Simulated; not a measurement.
# Residual resistivity of an alloy: Ta(100) with 4 layers of random Ta-Ru, 2x2, part 2 of 2

Aim: the residual resistivity of a random alloy, from Ta(100) with 4 layers of random Ta-Ru, 2x2 and longer regions.

unnamed code; plane-wave DFT, PBE, PAW files; ballistic transport by layer matching (Landauer), zero bias; PAW set soft_1.

So far. Step 2 (With 4 alloy layers): Over the solved energies the transmission per spin lies between 3.05 and 3.15, out of 10.2 channels of the lead on average (up to 10.4).

### Step 3. With 8 alloy layers

System of this step: Ta(100) with 8 layers of random Ta-Ru, 2x2. The cell holds 72 atoms: 48 Ta and 24 Ru. Its edges and angles: a = 6.605 Å, b = 6.605 Å, c = 29.723 Å, α = 90.0°, β = 90.0°, γ = 90.0°. It derives from Ta. Regions: lead, 40 atoms (40 Ta); scattering region, 32 atoms (8 Ta and 24 Ru). The structure is stacked along c, and the current runs across the ab planes.

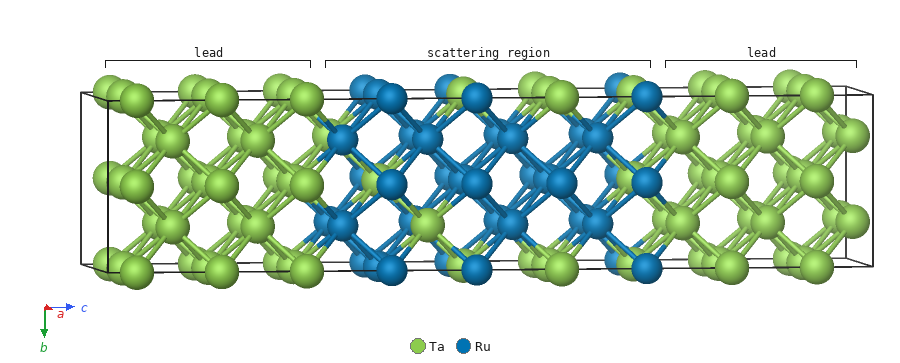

The cell of this step (tantalum green, ruthenium blue). Some periodic images of atoms are drawn too.

File input.yaml:

```yaml
crystal:
  lattice:
    - [6.60512, 0.0, 0.0]
    - [0.0, 6.60512, 0.0]
    - [0.0, 0.0, 29.72304]
  atoms:
    - { symbol: Ta, position: [0.0, 0.0, 0.0277777778] }
    - { symbol: Ta, position: [0.0, 0.5, 0.0277777778] }
    - { symbol: Ta, position: [0.5, 0.0, 0.0277777778] }
    - { symbol: Ta, position: [0.5, 0.5, 0.0277777778] }
    - { symbol: Ta, position: [0.25, 0.25, 0.0833333333] }
    - { symbol: Ta, position: [0.25, 0.75, 0.0833333333] }
    - { symbol: Ta, position: [0.75, 0.25, 0.0833333333] }
    - { symbol: Ta, position: [0.75, 0.75, 0.0833333333] }
    - { symbol: Ta, position: [0.0, 0.0, 0.1388888889] }
    - { symbol: Ta, position: [0.0, 0.5, 0.1388888889] }
    - { symbol: Ta, position: [0.5, 0.0, 0.1388888889] }
    - { symbol: Ta, position: [0.5, 0.5, 0.1388888889] }
    - { symbol: Ta, position: [0.25, 0.25, 0.1944444444] }
    - { symbol: Ta, position: [0.25, 0.75, 0.1944444444] }
    - { symbol: Ta, position: [0.75, 0.25, 0.1944444444] }
    - { symbol: Ta, position: [0.75, 0.75, 0.1944444444] }
    - { symbol: Ta, position: [0.0, 0.0, 0.25] }
    - { symbol: Ta, position: [0.0, 0.5, 0.25] }
    - { symbol: Ta, position: [0.5, 0.0, 0.25] }
    - { symbol: Ta, position: [0.5, 0.5, 0.25] }
    - { symbol: Ta, position: [0.25, 0.25, 0.3055555556] }
    - { symbol: Ru, position: [0.25, 0.75, 0.3055555556] }
    - { symbol: Ru, position: [0.75, 0.25, 0.3055555556] }
    - { symbol: Ru, position: [0.75, 0.75, 0.3055555556] }
    - { symbol: Ru, position: [0.0, 0.0, 0.3611111111] }
    - { symbol: Ru, position: [0.0, 0.5, 0.3611111111] }
    - { symbol: Ru, position: [0.5, 0.0, 0.3611111111] }
    - { symbol: Ta, position: [0.5, 0.5, 0.3611111111] }
    - { symbol: Ru, position: [0.25, 0.25, 0.4166666667] }
    - { symbol: Ru, position: [0.25, 0.75, 0.4166666667] }
    - { symbol: Ru, position: [0.75, 0.25, 0.4166666667] }
    - { symbol: Ta, position: [0.75, 0.75, 0.4166666667] }
    - { symbol: Ru, position: [0.0, 0.0, 0.4722222222] }
    - { symbol: Ru, position: [0.0, 0.5, 0.4722222222] }
    - { symbol: Ta, position: [0.5, 0.0, 0.4722222222] }
    - { symbol: Ru, position: [0.5, 0.5, 0.4722222222] }
    - { symbol: Ru, position: [0.25, 0.25, 0.5277777778] }
    - { symbol: Ru, position: [0.25, 0.75, 0.5277777778] }
    - { symbol: Ru, position: [0.75, 0.25, 0.5277777778] }
    - { symbol: Ru, position: [0.75, 0.75, 0.5277777778] }
    - { symbol: Ta, position: [0.0, 0.0, 0.5833333333] }
    - { symbol: Ru, position: [0.0, 0.5, 0.5833333333] }
    - { symbol: Ta, position: [0.5, 0.0, 0.5833333333] }
    - { symbol: Ru, position: [0.5, 0.5, 0.5833333333] }
    - { symbol: Ru, position: [0.25, 0.25, 0.6388888889] }
    - { symbol: Ru, position: [0.25, 0.75, 0.6388888889] }
    - { symbol: Ru, position: [0.75, 0.25, 0.6388888889] }
    - { symbol: Ru, position: [0.75, 0.75, 0.6388888889] }
    - { symbol: Ru, position: [0.0, 0.0, 0.6944444444] }
    - { symbol: Ru, position: [0.0, 0.5, 0.6944444444] }
    - { symbol: Ta, position: [0.5, 0.0, 0.6944444444] }
    - { symbol: Ta, position: [0.5, 0.5, 0.6944444444] }
    - { symbol: Ta, position: [0.25, 0.25, 0.75] }
    - { symbol: Ta, position: [0.25, 0.75, 0.75] }
    - { symbol: Ta, position: [0.75, 0.25, 0.75] }
    - { symbol: Ta, position: [0.75, 0.75, 0.75] }
    - { symbol: Ta, position: [0.0, 0.0, 0.8055555556] }
    - { symbol: Ta, position: [0.0, 0.5, 0.8055555556] }
    - { symbol: Ta, position: [0.5, 0.0, 0.8055555556] }
    - { symbol: Ta, position: [0.5, 0.5, 0.8055555556] }
    - { symbol: Ta, position: [0.25, 0.25, 0.8611111111] }
    - { symbol: Ta, position: [0.25, 0.75, 0.8611111111] }
    - { symbol: Ta, position: [0.75, 0.25, 0.8611111111] }
    - { symbol: Ta, position: [0.75, 0.75, 0.8611111111] }
    - { symbol: Ta, position: [0.0, 0.0, 0.9166666667] }
    - { symbol: Ta, position: [0.0, 0.5, 0.9166666667] }
    - { symbol: Ta, position: [0.5, 0.0, 0.9166666667] }
    - { symbol: Ta, position: [0.5, 0.5, 0.9166666667] }
    - { symbol: Ta, position: [0.25, 0.25, 0.9722222222] }
    - { symbol: Ta, position: [0.25, 0.75, 0.9722222222] }
    - { symbol: Ta, position: [0.75, 0.25, 0.9722222222] }
    - { symbol: Ta, position: [0.75, 0.75, 0.9722222222] }
kpoints:
  mp_grid: { grid: [4, 4, 1] }
hamiltonian:
  xc: pbe
  pseudopotentials: { kind: paw, paw: { folder: soft_1 } }
scf:
  occupations: { method: fermi_dirac, width: 0.1 }
output:
  transmission: { leads: [[0, 4]], kmesh: [8, 8], e_range: [-0.05, 0.05], de: 0.05 }
  write_potential: true
  write_density: true
  volumetric_format: npy
```

On the command line:

```bash
$ dft run input.yaml --threads 4 --pin off --max-ram 15360MiB --backend cpu --events-out ev --progress --plain --runs-dir out
```

Numbers of over 12 decimals in the logs are rounded to 6 here.

Output:

```text
[...]
Crystal: 72 atoms, lattice volume = 1296.745 Å³
Basis set: ecut = 420 eV, 25307 PW (Γ)
Bands: 605, of which v1, the nominal top of the filled ones, is band 504 counted from 1 (503 counted from 0)
Symmetry: 1 space group operations
[...]
k-points: 10 of 16 (time reversal used)
[...]
SCF iter   1: F=—  HF=-618223.257672 eV  |F-HF|=—  |Δ(HF+E_count)|=         —  Δρ=3.02e-1  dr2=3.45e4  ethr=3.10e-3  ⟨swp⟩=4.8  Hψ=22754  notcnv=0
[...]
SCF iter  13: F=-617874.614095 eV  HF=-617874.614095 eV  |F-HF|=1.71e-8  |Δ(HF+E_count)|=   6.98e-9  Δρ=9.21e-7  dr2=2.08e-8  ethr=9.92e-12  ⟨swp⟩=11.5  Hψ=19419  notcnv=0
SCF 1 converged in 13 iterations: F = -617874.614095 eV  dr2 = 2.08e-8
[...]
transmission: 192 of 1870 steps passed
transmission: 375 of 1870 steps passed
[...]
transmission: 1870 of 1870 steps passed
SCF converged after 13 iterations
Free energy (F): -617874.614095 eV
[...]
Internal energy: -617870.984255 eV  (E = F + TS)
E sigma→0 (E₀):  -617872.799175 eV
Entropy (-TS):   -3.629839 eV (-50.414 meV/atom)
Fermi energy:    17.958535 eV
[...]
--- Band table (eV; the first three rows and the last of 10) ---
  k-point 0: bands = [... 500 lower, 18.2216, 18.2559, 18.2816, 18.3214, 18.3733, 18.4021, 18.4263, 18.4728, ... 97 higher]
  k-point 1: bands = [... 500 lower, 18.0566, 18.0713, 18.0909, 18.1118, 18.1412, 18.1586, 18.1656, 18.1761, ... 97 higher]
  k-point 2: bands = [... 500 lower, 17.8741, 17.8926, 17.9084, 17.9166, 17.9333, 17.9425, 17.9496, 17.9644, ... 97 higher]
  k-point 9: bands = [... 500 lower, 17.7287, 17.7336, 17.7750, 17.7945, 17.8033, 17.8125, 17.8316, 17.8377, ... 97 higher]
--- Transmission ---
  basis      : 377 plane waves across, 55 finite elements along
  points     : 34, standing for a mesh of 8 x 8
[...]
channels       : 1.048438e1 a spin
[...]
junction   : crystal 0 to crystal 0, 0.70 to 28.77 Å
    transmission   : 2.464517e0 a spin
[...]
```

Elapsed: 33 min, on 4 threads of Arm Neoverse V1, shared host; peak memory 8.8 GiB.

Numbers from this step:

```yaml
free_energy: -617874.6141 eV
energy_at_zero_smearing: -617872.7992 eV
fermi_energy: 17.96 eV
transmission_per_spin_nearest_the_fermi_level: 2.465
open_channels_per_spin_nearest_the_fermi_level: 10.48
step_of_the_lead_s_potential: 13.1 meV
```

Per spin. The transmission, zone mean by energy, zero at the Fermi level:

```
energy (eV)  transmission, zone mean
    -0.0500                     2.57
     0.0000                     2.46
     0.0500                     2.37
```

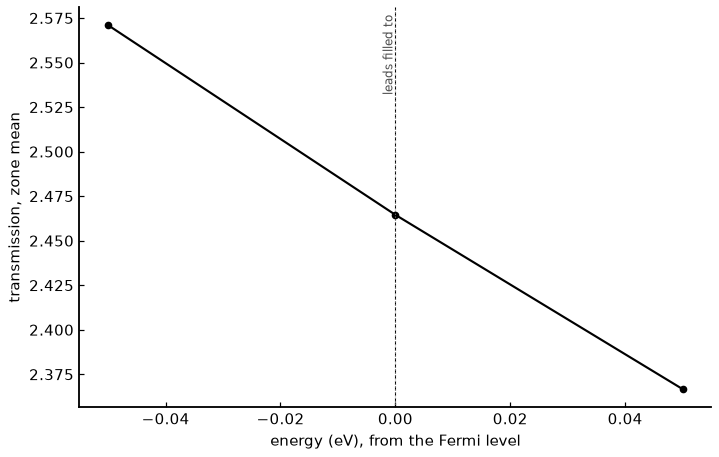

Transmission, zone mean against energy.

Over the solved energies the transmission per spin lies between 2.37 and 2.57, out of 10.3 channels of the lead on average (up to 10.5).

### Step 4. With 12 alloy layers

System of this step: Ta(100) with 12 layers of random Ta-Ru, 2x2. The cell holds 88 atoms: 52 Ta and 36 Ru. Its edges and angles: a = 6.605 Å, b = 6.605 Å, c = 36.328 Å, α = 90.0°, β = 90.0°, γ = 90.0°. It derives from Ta. Regions: lead, 40 atoms (40 Ta); scattering region, 48 atoms (36 Ru and 12 Ta). The structure is stacked along c, and the current runs across the ab planes.

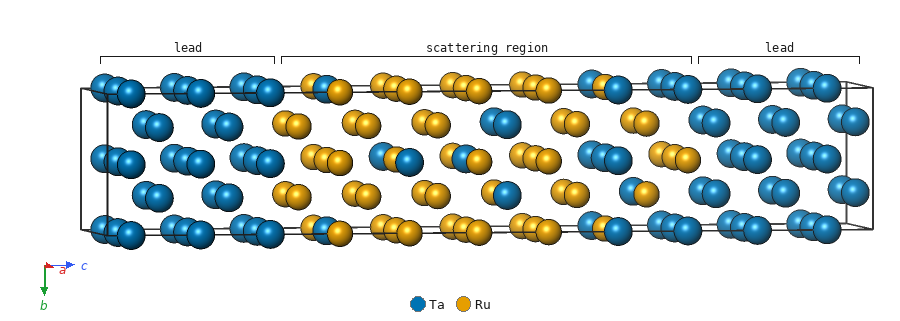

The cell of this step (tantalum blue, ruthenium orange). Some periodic images of atoms are drawn too.

File input.yaml:

```yaml
crystal:
  lattice:
    - [6.60512, 0.0, 0.0]
    - [0.0, 6.60512, 0.0]
    - [0.0, 0.0, 36.32816]
  atoms:
    - { symbol: Ta, position: [0.0, 0.0, 0.0227272727] }
    - { symbol: Ta, position: [0.0, 0.5, 0.0227272727] }
    - { symbol: Ta, position: [0.5, 0.0, 0.0227272727] }
    - { symbol: Ta, position: [0.5, 0.5, 0.0227272727] }
    - { symbol: Ta, position: [0.25, 0.25, 0.0681818182] }
    - { symbol: Ta, position: [0.25, 0.75, 0.0681818182] }
    - { symbol: Ta, position: [0.75, 0.25, 0.0681818182] }
    - { symbol: Ta, position: [0.75, 0.75, 0.0681818182] }
    - { symbol: Ta, position: [0.0, 0.0, 0.1136363636] }
    - { symbol: Ta, position: [0.0, 0.5, 0.1136363636] }
    - { symbol: Ta, position: [0.5, 0.0, 0.1136363636] }
    - { symbol: Ta, position: [0.5, 0.5, 0.1136363636] }
    - { symbol: Ta, position: [0.25, 0.25, 0.1590909091] }
    - { symbol: Ta, position: [0.25, 0.75, 0.1590909091] }
    - { symbol: Ta, position: [0.75, 0.25, 0.1590909091] }
    - { symbol: Ta, position: [0.75, 0.75, 0.1590909091] }
    - { symbol: Ta, position: [0.0, 0.0, 0.2045454545] }
    - { symbol: Ta, position: [0.0, 0.5, 0.2045454545] }
    - { symbol: Ta, position: [0.5, 0.0, 0.2045454545] }
    - { symbol: Ta, position: [0.5, 0.5, 0.2045454545] }
    - { symbol: Ru, position: [0.25, 0.25, 0.25] }
    - { symbol: Ru, position: [0.25, 0.75, 0.25] }
    - { symbol: Ru, position: [0.75, 0.25, 0.25] }
    - { symbol: Ru, position: [0.75, 0.75, 0.25] }
    - { symbol: Ru, position: [0.0, 0.0, 0.2954545455] }
    - { symbol: Ru, position: [0.0, 0.5, 0.2954545455] }
    - { symbol: Ta, position: [0.5, 0.0, 0.2954545455] }
    - { symbol: Ru, position: [0.5, 0.5, 0.2954545455] }
    - { symbol: Ru, position: [0.25, 0.25, 0.3409090909] }
    - { symbol: Ru, position: [0.25, 0.75, 0.3409090909] }
    - { symbol: Ru, position: [0.75, 0.25, 0.3409090909] }
    - { symbol: Ru, position: [0.75, 0.75, 0.3409090909] }
    - { symbol: Ru, position: [0.0, 0.0, 0.3863636364] }
    - { symbol: Ta, position: [0.0, 0.5, 0.3863636364] }
    - { symbol: Ru, position: [0.5, 0.0, 0.3863636364] }
    - { symbol: Ru, position: [0.5, 0.5, 0.3863636364] }
    - { symbol: Ru, position: [0.25, 0.25, 0.4318181818] }
    - { symbol: Ru, position: [0.25, 0.75, 0.4318181818] }
    - { symbol: Ru, position: [0.75, 0.25, 0.4318181818] }
    - { symbol: Ru, position: [0.75, 0.75, 0.4318181818] }
    - { symbol: Ru, position: [0.0, 0.0, 0.4772727273] }
    - { symbol: Ru, position: [0.0, 0.5, 0.4772727273] }
    - { symbol: Ru, position: [0.5, 0.0, 0.4772727273] }
    - { symbol: Ta, position: [0.5, 0.5, 0.4772727273] }
    - { symbol: Ta, position: [0.25, 0.25, 0.5227272727] }
    - { symbol: Ru, position: [0.25, 0.75, 0.5227272727] }
    - { symbol: Ta, position: [0.75, 0.25, 0.5227272727] }
    - { symbol: Ta, position: [0.75, 0.75, 0.5227272727] }
    - { symbol: Ru, position: [0.0, 0.0, 0.5681818182] }
    - { symbol: Ru, position: [0.0, 0.5, 0.5681818182] }
    - { symbol: Ru, position: [0.5, 0.0, 0.5681818182] }
    - { symbol: Ru, position: [0.5, 0.5, 0.5681818182] }
    - { symbol: Ru, position: [0.25, 0.25, 0.6136363636] }
    - { symbol: Ru, position: [0.25, 0.75, 0.6136363636] }
    - { symbol: Ru, position: [0.75, 0.25, 0.6136363636] }
    - { symbol: Ru, position: [0.75, 0.75, 0.6136363636] }
    - { symbol: Ta, position: [0.0, 0.0, 0.6590909091] }
    - { symbol: Ta, position: [0.0, 0.5, 0.6590909091] }
    - { symbol: Ru, position: [0.5, 0.0, 0.6590909091] }
    - { symbol: Ta, position: [0.5, 0.5, 0.6590909091] }
    - { symbol: Ru, position: [0.25, 0.25, 0.7045454545] }
    - { symbol: Ta, position: [0.25, 0.75, 0.7045454545] }
    - { symbol: Ru, position: [0.75, 0.25, 0.7045454545] }
    - { symbol: Ru, position: [0.75, 0.75, 0.7045454545] }
    - { symbol: Ta, position: [0.0, 0.0, 0.75] }
    - { symbol: Ru, position: [0.0, 0.5, 0.75] }
    - { symbol: Ta, position: [0.5, 0.0, 0.75] }
    - { symbol: Ru, position: [0.5, 0.5, 0.75] }
    - { symbol: Ta, position: [0.25, 0.25, 0.7954545455] }
    - { symbol: Ta, position: [0.25, 0.75, 0.7954545455] }
    - { symbol: Ta, position: [0.75, 0.25, 0.7954545455] }
    - { symbol: Ta, position: [0.75, 0.75, 0.7954545455] }
    - { symbol: Ta, position: [0.0, 0.0, 0.8409090909] }
    - { symbol: Ta, position: [0.0, 0.5, 0.8409090909] }
    - { symbol: Ta, position: [0.5, 0.0, 0.8409090909] }
    - { symbol: Ta, position: [0.5, 0.5, 0.8409090909] }
    - { symbol: Ta, position: [0.25, 0.25, 0.8863636364] }
    - { symbol: Ta, position: [0.25, 0.75, 0.8863636364] }
    - { symbol: Ta, position: [0.75, 0.25, 0.8863636364] }
    - { symbol: Ta, position: [0.75, 0.75, 0.8863636364] }
    - { symbol: Ta, position: [0.0, 0.0, 0.9318181818] }
    - { symbol: Ta, position: [0.0, 0.5, 0.9318181818] }
    - { symbol: Ta, position: [0.5, 0.0, 0.9318181818] }
    - { symbol: Ta, position: [0.5, 0.5, 0.9318181818] }
    - { symbol: Ta, position: [0.25, 0.25, 0.9772727273] }
    - { symbol: Ta, position: [0.25, 0.75, 0.9772727273] }
    - { symbol: Ta, position: [0.75, 0.25, 0.9772727273] }
    - { symbol: Ta, position: [0.75, 0.75, 0.9772727273] }
kpoints:
  mp_grid: { grid: [4, 4, 1] }
hamiltonian:
  xc: pbe
  pseudopotentials: { kind: paw, paw: { folder: soft_1 } }
scf:
  occupations: { method: fermi_dirac, width: 0.1 }
output:
  transmission: { leads: [[0, 4]], kmesh: [8, 8], e_range: [-0.05, 0.05], de: 0.05 }
  write_potential: true
  write_density: true
  volumetric_format: npy
```

Output:

```text
[...]
Crystal: 88 atoms, lattice volume = 1584.911 Å³
Basis set: ecut = 420 eV, 30897 PW (Γ)
Bands: 752, of which v1, the nominal top of the filled ones, is band 626 counted from 1 (625 counted from 0)
Symmetry: 1 space group operations
[...]
k-points: 10 of 16 (time reversal used)
[...]
SCF iter   1: F=—  HF=-728539.527803 eV  |F-HF|=—  |Δ(HF+E_count)|=         —  Δρ=2.92e-1  dr2=4.53e4  ethr=3.10e-3  ⟨swp⟩=4.6  Hψ=28394  notcnv=0
[...]
SCF iter  13: F=-728145.182443 eV  HF=-728145.182443 eV  |F-HF|=1.02e-8  |Δ(HF+E_count)|=   8.03e-9  Δρ=5.91e-7  dr2=1.22e-8  ethr=7.53e-12  ⟨swp⟩=1.0  Hψ=18446  notcnv=0
SCF 1 converged in 13 iterations: F = -728145.182443 eV  dr2 = 1.22e-8
[...]
transmission: 243 of 2346 steps passed
transmission: 477 of 2346 steps passed
[...]
transmission: 2346 of 2346 steps passed
SCF converged after 13 iterations
Free energy (F): -728145.182443 eV
[...]
Internal energy: -728140.452943 eV  (E = F + TS)
E sigma→0 (E₀):  -728142.817693 eV
Entropy (-TS):   -4.729500 eV (-53.744 meV/atom)
Fermi energy:    17.822601 eV
[...]
--- Band table (eV; the first three rows and the last of 10) ---
  k-point 0: bands = [... 622 lower, 18.0268, 18.0492, 18.0574, 18.0596, 18.0627, 18.0767, 18.1172, 18.1337, ... 122 higher]
  k-point 1: bands = [... 622 lower, 17.9146, 17.9254, 17.9355, 17.9467, 17.9675, 17.9790, 17.9912, 18.0012, ... 122 higher]
  k-point 2: bands = [... 622 lower, 17.7403, 17.7513, 17.7574, 17.7790, 17.7881, 17.8063, 17.8086, 17.8380, ... 122 higher]
  k-point 9: bands = [... 622 lower, 17.6784, 17.6811, 17.6861, 17.6880, 17.7006, 17.7232, 17.7236, 17.7295, ... 122 higher]
--- Transmission ---
  basis      : 377 plane waves across, 69 finite elements along
  points     : 34, standing for a mesh of 8 x 8
[...]
channels       : 1.048438e1 a spin
[...]
junction   : crystal 0 to crystal 0, 0.70 to 35.37 Å
    transmission   : 1.916457e0 a spin
[...]
```

It took 50 min on 4 threads; peak memory 9.5 GiB; 2.9 h of CPU time.

This step gave:

* free energy: -728145.1824 eV
* energy at zero smearing: -728142.8177 eV
* Fermi energy: 17.82 eV
* transmission per spin nearest the Fermi level: 1.916
* step of the lead's potential: 16.6 meV

Per spin. Transmission, zone mean against energy, zero at the Fermi level:

```
energy (eV)  transmission, zone mean
    -0.0500                     2.07
     0.0000                     1.92
     0.0500                     1.94
```

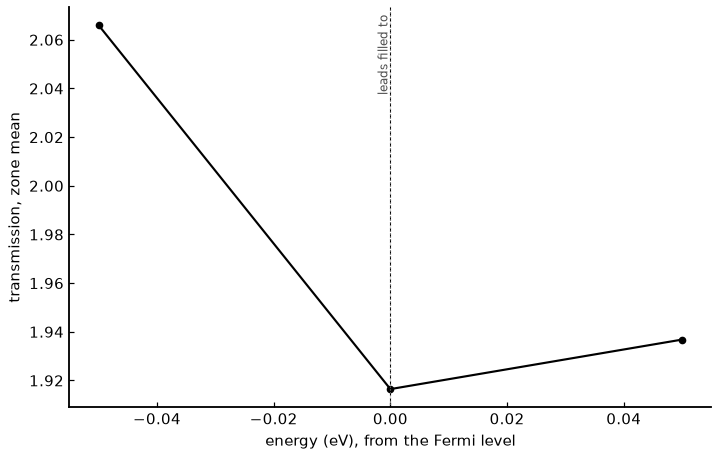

Transmission, zone mean against energy.

Over the solved energies the transmission per spin lies between 1.92 and 2.07, out of 10.3 channels of the lead on average (up to 10.5).

### Step 5. The fit

This step: plane-wave DFT, PBE, PAW files; ballistic transport by layer matching (Landauer), zero bias; residual resistivity from the slope of the area resistance, atoms on the host's lattice; PAW set soft_1.

Numbers from this step:

```
resistivity           : 78.61 µΩ cm
intercept             : 0.7335 fΩ m²
scatter about the fit : 0.02524 fΩ m²
```

Resistance, by row:

```
run  length (Å)      T  channels N  RA (fΩ m²)
 n4       6.605  3.089       10.19       1.271
 n8       13.21  2.467       10.32       1.736
n12       19.82  1.973       10.34       2.309
```

Area resistance against length of the alloy:

```
length of the alloy (Å)  area resistance (fΩ m²)
                   6.61                     1.27
                  13.21                     1.74
                  19.82                     2.31
```

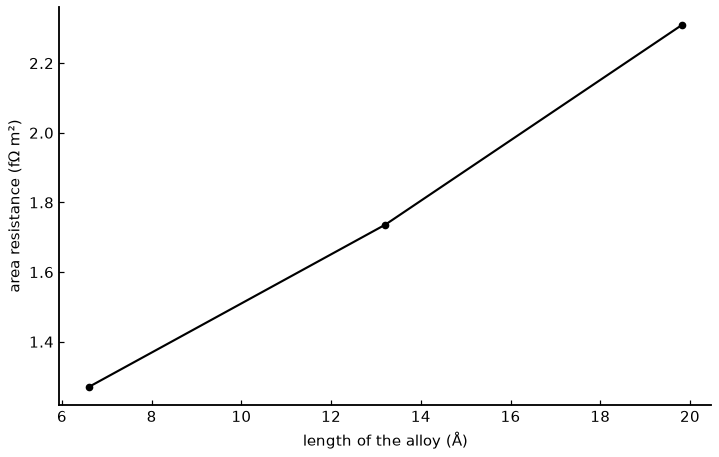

Area resistance against length of the alloy.

The area resistance goes from 1.3 to 2.3 fΩ m² between 6.6 and 19.8 Å, a slope of 79 µΩ cm.

By hand from the end points: (2.309 − 1.271) fΩ m² / (19.82 − 6.61) Å = 79 µΩ cm, since 1 fΩ m² per Å is 1000 µΩ cm.

### Step 6. Outcome

| Quantity | Value |
| --- | --- |
| resistivity from the slope | 78.6 µΩ cm |
| area resistance over 6.61 Å | 1.27 fΩ m² |
| area resistance over 13.2 Å | 1.74 fΩ m² |
| area resistance over 19.8 Å | 2.31 fΩ m² |

What this shows: The slope gives 79 µΩ cm. The points scatter by 0.025 fΩ m² about the line, with one random draw a length in a 2x2 cell, so the slope is a rough value. The lead's own channel count moves between the runs (10.2, 10.3 and 10.3), which shifts RA and the slope too. Read with a model of isotropic scattering on a spherical Fermi surface and the lead's 1.8×10¹⁵ S/m², this slope means a mean free path near 5.3 Å (a rough figure, since the alloy's own channel count differs); over these lengths the model's slope is within 3 % of its bulk resistivity, though a free path of a few ångströms strains the picture. The atoms sit on the host's lattice, so scattering by size misfit is left out. With 75 % of Ru, whose own structure is another, this is a hypothetical phase. Spin-orbit coupling is left out, which matters for Ta.

[Logs are printed without paths, hosts, clocks, repeated set-up lines and the standing remarks that a program may print on its own settings, such as how far it seeks lower states.]

[Hosts, paths, dates, database ids (printed as entryN), source tags and the programs' standing remarks are cut or masked in the printed files.]
